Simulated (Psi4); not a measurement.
## C2Si: single-point calculation

- system: C2Si (Silicon dicarbide)
- method: OLCCD/6-31+G*, RHF (Psi4 1.11)

The geometry comes from this level: GFN2-xTB.

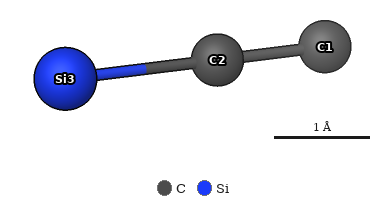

**Figure 1.** The structure as given in the input (ball-and-stick view, seen at an oblique angle; atoms are numbered from 1 in the order of the input). Bond lengths as drawn: C–C 1.26 Å and C–Si 1.78 Å.

### The input (c2si.inp)
```
memory 1600 MB

molecule mol {
  C     -1.111830     0.737510    -0.522770
  C     -0.135170     0.089220    -0.063600
  Si     1.247000    -0.826740     0.586370
}

set {
  basis 6-31+G*
  reference rhf
  scf_type df
  freeze_core true
  cc_type df
}

energy('olccd')
```

Run as:
```bash
psi4 -i c2si.inp -o c2si.out -n 1
```

### What the program printed
```
Psi4 1.11 release

    For method 'OLCCD', SCF Algorithm Type (re)set to DISK_DF.

   => Loading Basis Set <=

    Name: 6-31+G*
    Role: ORBITAL
    Keyword: BASIS

         ---------------------------------------------------------
                                   SCF
                              RHF Reference
                        1 Threads,   1525 MiB Core
         ---------------------------------------------------------

  ==> Geometry <==

    Molecular point group: cs
    Full point group: Cs

    Geometry (in Angstrom), charge = 0, multiplicity = 1:

       Center              X                  Y                   Z               Mass
    ------------   -----------------  -----------------  -----------------  -----------------
         C           -1.649791117279     0.995592521215     0.000000000000    12.000000000000
         C           -0.572134108203     0.344718386386     0.000000000000    12.000000000000
         SI           0.953039022094    -0.574892702074     0.000000000000    27.976926534650

  Running in cs symmetry.

  Rotational constants: A = 6591802.89632  B =      0.19934  C =      0.19934 [cm^-1]
  Rotational constants: A = 197617279293.85828  B =   5976.03619  C =   5976.03601 [MHz]
  Nuclear repulsion =   54.713062063293620

  Charge       = 0
  Multiplicity = 1
  Electrons    = 26
  Nalpha       = 13
  Nbeta        = 13

  ==> Algorithm <==

  SCF Algorithm Type is DISK_DF.
  DIIS enabled.
  MOM disabled.
  Fractional occupation disabled.
  Guess Type is SAD.
  Energy threshold   = 1.00e-08
  Density threshold  = 1.00e-08
  Integral threshold = 1.00e-12

  ==> Primary Basis <==

  Basis Set: 6-31+G*
    Blend: 6-31+G*
    Number of shells: 26
    Number of basis functions: 61
    Number of Cartesian functions: 61
    Spherical Harmonics?: false
    Max angular momentum: 2

   => Loading Basis Set <=

    Name: (6-31+G* AUX)
    Role: JKFIT
    Keyword: DF_BASIS_SCF

  ==> Integral Setup <==

  ==> DiskDFJK: Density-Fitted J/K Matrices <==

    J tasked:                  Yes
    K tasked:                  Yes
    wK tasked:                  No
    Integrals threads:           1
    Memory [MiB]:             1144
    Algorithm:                Core
    Integral Cache:           SAVE
    Schwarz Cutoff:          1E-12
    Fitting Condition:       1E-10

   => Auxiliary Basis Set <=

  Basis Set: (6-31+G* AUX)
    Blend: HEAVY-AUG-CC-PVDZ-JKFIT
    Number of shells: 96
    Number of basis functions: 352
    Number of Cartesian functions: 352
    Spherical Harmonics?: false
    Max angular momentum: 3

  Minimum eigenvalue in the overlap matrix is 3.2083052682E-05.
  Reciprocal condition number of the overlap matrix is 4.2852114635E-06.
    Using symmetric orthogonalization.

  ==> Pre-Iterations <==

  SCF Guess: Superposition of Atomic Densities via on-the-fly atomic UHF (no occupation information).

   -------------------------
    Irrep   Nso     Nmo
   -------------------------
     A'        45      45
     A"        16      16
   -------------------------
    Total      61      61
   -------------------------

  ==> Iterations <==

                           Total Energy        Delta E     RMS |[F,P]|

   @DF-RHF iter SAD:  -363.23630988195839   -3.63236e+02   0.00000e+00
   @DF-RHF iter   1:  -364.35796356172722   -1.12165e+00   8.44623e-03 DIIS/ADIIS
   @DF-RHF iter   2:  -364.38424716789211   -2.62836e-02   7.91333e-03 DIIS/ADIIS
   @DF-RHF iter   3:  -364.48159962299076   -9.73525e-02   6.82537e-04 DIIS/ADIIS
   @DF-RHF iter   4:  -364.48273088633516   -1.13126e-03   3.69175e-04 DIIS/ADIIS
   @DF-RHF iter   5:  -364.48292579339233   -1.94907e-04   7.59440e-05 DIIS
   @DF-RHF iter   6:  -364.48294679947611   -2.10061e-05   2.05210e-05 DIIS
   @DF-RHF iter   7:  -364.48294800880649   -1.20933e-06   3.89633e-06 DIIS
   @DF-RHF iter   8:  -364.48294804077386   -3.19674e-08   8.56151e-07 DIIS
   @DF-RHF iter   9:  -364.48294804231955   -1.54569e-09   1.48195e-07 DIIS
   @DF-RHF iter  10:  -364.48294804238975   -7.02016e-11   3.62119e-08 DIIS
   @DF-RHF iter  11:  -364.48294804239481   -5.05906e-12   8.06468e-09 DIIS
  Energy and wave function converged.

  ==> Post-Iterations <==

    Orbital Energies [Eh]
    ---------------------

    Doubly Occupied:

       1Ap   -68.880741     2Ap   -11.267849     3Ap   -11.202428
       4Ap    -6.229049     5Ap    -4.330592     1App   -4.330592
       6Ap    -4.328033     7Ap    -1.006028     8Ap    -0.736141
       9Ap    -0.474549    10Ap    -0.415510    11Ap    -0.383505
       2App   -0.383505

    Virtual:

       3App   -0.026336    12Ap    -0.026336    13Ap     0.041587
      14Ap     0.065343    15Ap     0.079725     4App    0.079725
      16Ap     0.130536    17Ap     0.160578     5App    0.160578
      18Ap     0.183737     6App    0.183737    19Ap     0.198628
      20Ap     0.208720    21Ap     0.251069     7App    0.278268
      22Ap     0.278268    23Ap     0.289242    24Ap     0.488381
       8App    0.488381    25Ap     0.520539    26Ap     0.610459
      27Ap     0.741261    28Ap     0.748722     9App    0.748722
      10App    0.810546    29Ap     0.810547    11App    0.938179
      30Ap     0.938179    31Ap     0.979449    12App    1.067352
      32Ap     1.067352    33Ap     1.104066    34Ap     1.235331
      35Ap     1.408861    36Ap     1.523982    13App    1.844359
      37Ap     1.844359    14App    1.865084    38Ap     1.865085
      39Ap     2.227420    15App    2.227420    40Ap     2.677483
      16App    2.847101    41Ap     2.847102    42Ap     3.199778
      43Ap     3.424169    44Ap     4.581169    45Ap     4.734864

    Final Occupation by Irrep:
             Ap   App
    DOCC [    11,    2 ]
    NA   [    11,    2 ]
    NB   [    11,    2 ]

  @DF-RHF Final Energy:  -364.48294804239481

   => Energetics <=

    Nuclear Repulsion Energy =             54.7130620632936200
    One-Electron Energy =                -610.4549780453205585
    Two-Electron Energy =                 191.2589679396321571
    Total Energy =                       -364.4829480423948098

Computation Completed

Properties will be evaluated at   0.000000,   0.000000,   0.000000 [a0]

Properties computed using the SCF density matrix

 Multipole Moments:

 ------------------------------------------------------------------------------------
     Multipole            Electronic (a.u.)      Nuclear  (a.u.)        Total (a.u.)
 ------------------------------------------------------------------------------------

 L = 1.  Multiply by 2.5417464519 to convert [e a0] to [Debye]
 Dipole X            :          1.8600382            0.0207775            1.8808156
 Dipole Y            :         -1.1219624           -0.0125334           -1.1344958
 Dipole Z            :          0.0000000            0.0000000            0.0000000
 Magnitude           :                                                    2.1964854

 ------------------------------------------------------------------------------------

	total time  =          1 seconds =       0.02 minutes

  A requested method does not make use of molecular symmetry: further calculations in C1 point group.

  Constructing Basis Sets for DFOCC...

   => Loading Basis Set <=

    Name: (6-31+G* AUX)
    Role: JKFIT
    Keyword: DF_BASIS_SCF

   => Loading Basis Set <=

    Name: (6-31+G* AUX)
    Role: RIFIT
    Keyword: DF_BASIS_CC

  Module DFOCC Options:
  ----------------------------------------------------------------------------
  ACTIVE                        => (empty)
  BASIS_RELATIVISTIC            => (empty)
  BENCH                         => (empty)
  CC_DIIS_MAX_VECS              => (empty)
  CC_DIIS_MIN_VECS              => (empty)
  CC_LAMBDA                     => (empty)
  CC_MAXITER                    => (empty)
  CC_TYPE                       => DF              !
  CHOLESKY                      => FALSE           !
  CHOLESKY_TOLERANCE            => (empty)
  CI_TYPE                       => (empty)
  COMPUT_S2                     => (empty)
  CUBEPROP_BASIS_FUNCTIONS      => (empty)
  CUBEPROP_FILEPATH             => (empty)
  CUBEPROP_ISOCONTOUR_THRESHOLD => (empty)
  CUBEPROP_ORBITALS             => (empty)
  CUBEPROP_TASKS                => (empty)
  CUBIC_BASIS_TOLERANCE         => (empty)
  CUBIC_BLOCK_MAX_POINTS        => (empty)
  CUBIC_GRID_OVERAGE            => (empty)
  CUBIC_GRID_SPACING            => (empty)
  CUTOFF                        => (empty)
  DDX                           => (empty)
  DEBUG                         => (empty)
  DERTYPE                       => (empty)
  DF_BASIS_CC                   => (empty)
  DIE_IF_NOT_CONVERGED          => (empty)
  DKH_ORDER                     => (empty)
  DOCC                          => (empty)
  DO_DIIS                       => (empty)
  DO_LEVEL_SHIFT                => (empty)
  DO_SCS                        => FALSE           !
  DO_SOS                        => FALSE           !
  E3_SCALE                      => (empty)
  EKT_IP                        => (empty)
  EXTERNAL_POTENTIAL_SYMMETRY   => (empty)
  E_CONVERGENCE                 => 1e-06           !
  FREEZE_CORE                   => TRUE            !
  FREEZE_CORE_POLICY            => (empty)
  FROZEN_DOCC                   => (empty)
  FROZEN_UOCC                   => (empty)
  HESS_TYPE                     => (empty)
  INTEGRAL_CUTOFF               => (empty)
  INTEGRAL_PACKAGE              => (empty)
  LEVEL_SHIFT                   => (empty)
  LINEQ_SOLVER                  => (empty)
  LITERAL_CFOUR                 => (empty)
  LS_THC_BASIS_TOLERANCE        => (empty)
  LS_THC_DF                     => (empty)
  LS_THC_PRUNING_SCHEME         => (empty)
  LS_THC_RADIAL_POINTS          => (empty)
  LS_THC_SPHERICAL_POINTS       => (empty)
  LS_THC_S_EPSILON              => (empty)
  LS_THC_WEIGHTS_TOLERANCE      => (empty)
  MAT_NUM_COLUMN_PRINT          => (empty)
  MAX_MOGRAD_CONVERGENCE        => (empty)
  MAX_RADIAL_MOMENT             => (empty)
  MBIS_D_CONVERGENCE            => (empty)
  MBIS_MAXITER                  => (empty)
  MBIS_PRUNING_SCHEME           => (empty)
  MBIS_RADIAL_POINTS            => (empty)
  MBIS_SPHERICAL_POINTS         => (empty)
  MOLDEN_WITH_VIRTUAL           => (empty)
  MOLDEN_WRITE                  => (empty)
  MO_DIIS_NUM_VECS              => (empty)
  MO_MAXITER                    => (empty)
  MO_STEP_MAX                   => (empty)
  MP2_AMP_TYPE                  => (empty)
  MP2_OS_SCALE                  => (empty)
  MP2_SOS_SCALE                 => (empty)
  MP2_SOS_SCALE2                => (empty)
  MP2_SS_SCALE                  => (empty)
  MP2_TYPE                      => (empty)
  MP_TYPE                       => (empty)
  NAT_ORBS                      => FALSE           !
  NUM_FROZEN_DOCC               => (empty)
  NUM_FROZEN_UOCC               => (empty)
  NUM_GPUS                      => (empty)
  OCC_ORBS_PRINT                => (empty)
  OEPROP                        => (empty)
  OO_SCALE                      => (empty)
  OPT_METHOD                    => (empty)
  ORBITAL_OPTIMIZER_PACKAGE     => (empty)
  ORB_OPT                       => TRUE            !
  ORB_RESP_SOLVER               => (empty)
  ORTH_TYPE                     => (empty)
  PARENT_SYMMETRY               => (empty)
  PCG_BETA_TYPE                 => (empty)
  PCG_CONVERGENCE               => (empty)
  PCG_MAXITER                   => (empty)
  PCM                           => (empty)
  PE                            => (empty)
  PPL_TYPE                      => (empty)
  PRINT                         => (empty)
  PRINT_NOONS                   => (empty)
  PROPERTIES                    => (empty)
  PROPERTIES_ORIGIN             => (empty)
  PUREAM                        => (empty)
  QCHF                          => (empty)
  QC_MODULE                     => (empty)
  RAS1                          => (empty)
  RAS2                          => (empty)
  RAS3                          => (empty)
  RAS4                          => (empty)
  READ_SCF_3INDEX               => (empty)
  REGULARIZATION                => (empty)
  REG_PARAM                     => (empty)
  RELATIVISTIC                  => (empty)
  REMP_A                        => (empty)
  RESTRICTED_DOCC               => (empty)
  RESTRICTED_UOCC               => (empty)
  RMS_MOGRAD_CONVERGENCE        => (empty)
  R_CONVERGENCE                 => (empty)
  SCF_TYPE                      => DISK_DF         !
  SCREENING                     => (empty)
  SCS_TYPE                      => (empty)
  SOCC                          => (empty)
  SOS_TYPE                      => (empty)
  TRIPLES_IABC_TYPE             => (empty)
  WFN                           => (empty)
  WFN_TYPE                      => DF-OLCCD        !
  WRITER_FILE_LABEL             => (empty)
  ZORA_BASIS_TOLERANCE          => (empty)
  ZORA_NR_DEBUG                 => (empty)
  ZORA_PRUNING_SCHEME           => (empty)
  ZORA_RADIAL_POINTS            => (empty)
  ZORA_SPHERICAL_POINTS         => (empty)

	Warning: cc_lambda option is changed to TRUE
	For this residual convergence, default PCG convergence is:     1.00e-07
	For this energy convergence, default RMS orbital gradient is:     3.16e-07
	For this energy convergence, default MAX orbital gradient is:     2.00e-06

 ==============================================================================
 ==============================================================================
 ==============================================================================

                     DF-OLCCD (DF-OO-LCCD)

 ==============================================================================
 ==============================================================================
 ==============================================================================

	MO Hessian type is changed to 'APPROX_DIAG'
	MO spaces...

	 FC   OCC   VIR   FV
	----------------------
	  7    6    48    0
	Reading DF integrals from disk ...
	Number of basis functions in the DF-HF basis: 352
	Number of basis functions in the DF-CC basis: 236

	Total memory requirement for DF+CC int:      7.26 MB

	Computing DF-MP2 energy using SCF MOs (Canonical DF-MP2)...
	=======================================================================
	Nuclear Repulsion Energy (a.u.)    :    54.71306206329362
	DF-HF Energy (a.u.)                :  -364.48294804239481
	REF Energy (a.u.)                  :  -364.48294804239481
	DF-MP2 Correlation Energy (a.u.)   :    -0.30664974219375
	DF-MP2 Total Energy (a.u.)         :  -364.78959778458858
	=======================================================================

	Number of independent-pairs: 666

 ==============================================================================
 ================ Performing DF-OLCCD iterations... ===========================
 ==============================================================================
	            Minimizing DF-LCCD-L Functional
	            ------------------------------
 Iter       E_total           DE           RMS MO Grad      MAX MO Grad      RMS T2
 ----    ---------------    ----------     -----------      -----------     ----------
	successfully fired up coupled DIIS...
   1     -364.8204942895     -3.09e-02       1.19e-03         7.76e-03        2.54e-04
   2     -364.8234833625     -2.99e-03       7.44e-04         5.50e-03        1.21e-04
   3     -364.8243774526     -8.94e-04       5.00e-04         3.90e-03        5.10e-05
   4     -364.8246629462     -2.85e-04       2.40e-04         1.84e-03        1.92e-05
   5     -364.8247190460     -5.61e-05       9.80e-05         1.32e-03        1.05e-05
   6     -364.8247403933     -2.13e-05       5.65e-05         7.65e-04        4.13e-06
   7     -364.8247452067     -4.81e-06       3.59e-05         4.74e-04        2.31e-06
   8     -364.8247473099     -2.10e-06       2.10e-05         2.49e-04        1.28e-06
   9     -364.8247482113     -9.01e-07       1.15e-05         1.62e-04        5.98e-07
  10     -364.8247483978     -1.87e-07       8.74e-06         1.40e-04        2.63e-07
  11     -364.8247484821     -8.42e-08       7.26e-06         1.26e-04        1.58e-07
  12     -364.8247485378     -5.57e-08       6.10e-06         1.11e-04        9.92e-08
  13     -364.8247485839     -4.61e-08       4.86e-06         9.41e-05        9.25e-08
  14     -364.8247486242     -4.04e-08       3.51e-06         7.07e-05        9.98e-08
  15     -364.8247486476     -2.33e-08       2.44e-06         4.93e-05        7.29e-08
  16     -364.8247486585     -1.09e-08       1.63e-06         3.28e-05        5.85e-08
  17     -364.8247486634     -4.89e-09       1.04e-06         2.14e-05        4.25e-08
  18     -364.8247486653     -1.87e-09       6.94e-07         1.45e-05        2.87e-08
  19     -364.8247486659     -6.59e-10       5.41e-07         1.10e-05        1.77e-08
  20     -364.8247486662     -2.88e-10       4.44e-07         9.14e-06        1.34e-08
  21     -364.8247486664     -1.92e-10       3.62e-07         7.78e-06        1.07e-08
  22     -364.8247486666     -1.65e-10       2.95e-07         6.40e-06        6.68e-09
  23     -364.8247486667     -9.65e-11       2.44e-07         5.42e-06        4.34e-09
  24     -364.8247486668     -7.32e-11       1.96e-07         4.44e-06        4.71e-09
  25     -364.8247486668     -5.85e-11       1.51e-07         3.55e-06        4.94e-09
  26     -364.8247486669     -3.75e-11       1.19e-07         2.80e-06        3.96e-09
  27     -364.8247486669     -2.07e-11       9.80e-08         2.20e-06        2.68e-09
  28     -364.8247486669     -1.15e-11       7.98e-08         1.74e-06        1.83e-09

 ==============================================================================
 ======================== DF-OLCCD ITERATIONS ARE CONVERGED ===================
 ==============================================================================

	Computing DF-LCCD energy using optimized MOs...
	=======================================================================
	Nuclear Repulsion Energy (a.u.)    :    54.71306206329362
	SCF Energy (a.u.)                  :  -364.48294804239481
	REF Energy (a.u.)                  :  -364.47616604386201
	DF-LCCD Correlation Energy (a.u.)  :    -0.34858262319138
	DF-LCCD Total Energy (a.u.)        :  -364.82474866688312
	=======================================================================

	=======================================================================
	================ DF-OLCCD FINAL RESULTS ===============================
	=======================================================================
	Nuclear Repulsion Energy (a.u.)    :    54.71306206329362
	DF-HF Energy (a.u.)                :  -364.48294804239481
	REF Energy (a.u.)                  :  -364.47616604386201
	DF-OLCCD Correlation Energy (a.u.) :    -0.34180062448831
	Edfolccd - Eref (a.u.)             :    -0.34858262302112
	DF-OLCCD Total Energy (a.u.)       :  -364.82474866688312
	=======================================================================

	total time  =         23 seconds =       0.38 minutes

    Psi4 run time: 0:00:24.38
```

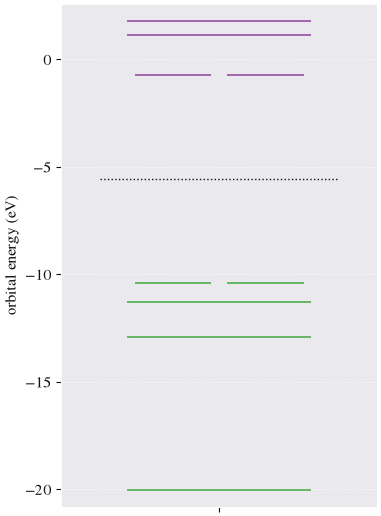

**Figure 2.** Orbital energies near the frontier (SCF reference); the dotted line parts filled from empty levels, and levels within 0.02 eV of each other stand side by side. Highest filled −10.44 eV, lowest empty −0.72 eV, 9.72 eV apart.

### Results in brief

| quantity | value |
| --- | --- |
| outcome | converged |
| total energy | −364.824749 hartree |
| SCF energy | −364.482948 hartree |
| MP2 energy | −364.789598 hartree |
| correlation energy | −0.341801 hartree |
| basis functions | 61 |
| HOMO of the SCF reference | −10.44 eV |
| LUMO of the SCF reference | −0.72 eV |
| hardware | 1 thread of AMD EPYC (Zen 3), 192 GiB of memory available, shared host |
| wall time | 26 s |
| peak memory | 0.21 GiB |
